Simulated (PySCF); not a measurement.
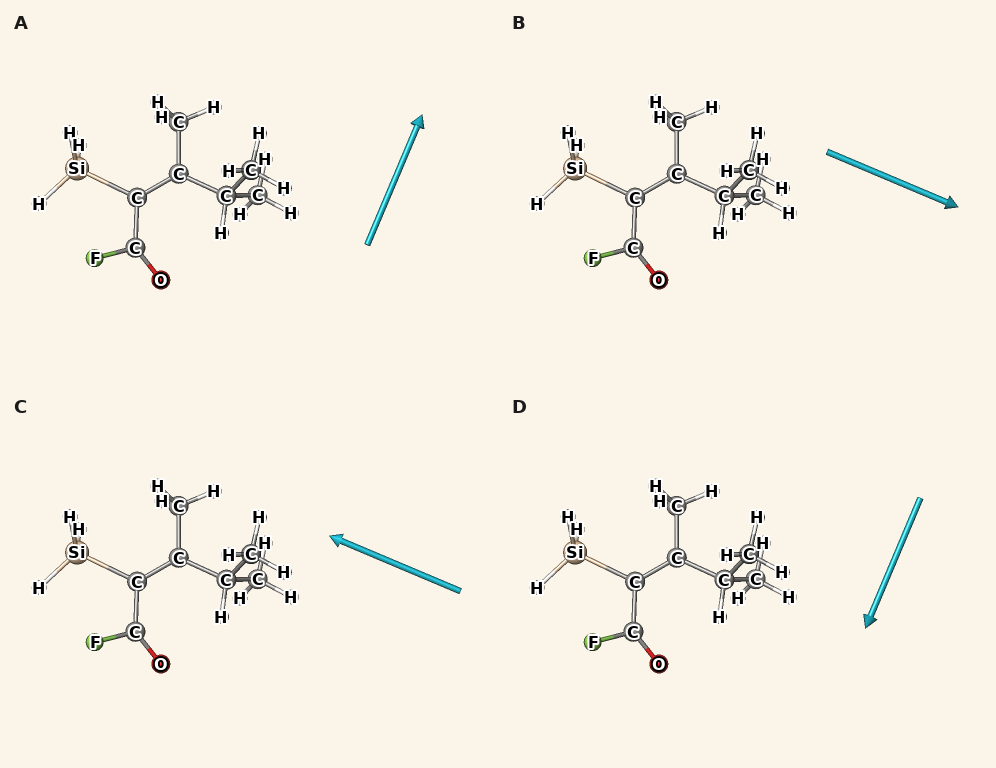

The same molecule four times, each with an arrow. Computed geometry: GFN2-xTB optimisation. No frequency run is at hand to confirm it as a minimum. Method: PBE0/pcSseg-1, gas phase (PySCF 2.14.0).

> Which arrow points along the dipole moment, from the negative to the positive end?

A. The dipole moment is 4.00 D.

The geometry is semi-empirical. Around Si such bond lengths and angles can be off by a tenth of an ångström or more and by several degrees, and values that hang on the shape move with them.

Timing: the PBE0/pcSseg-1 NMR shielding run behind this (23 atoms in its input) took 3.5 min on one thread (processor not recorded).
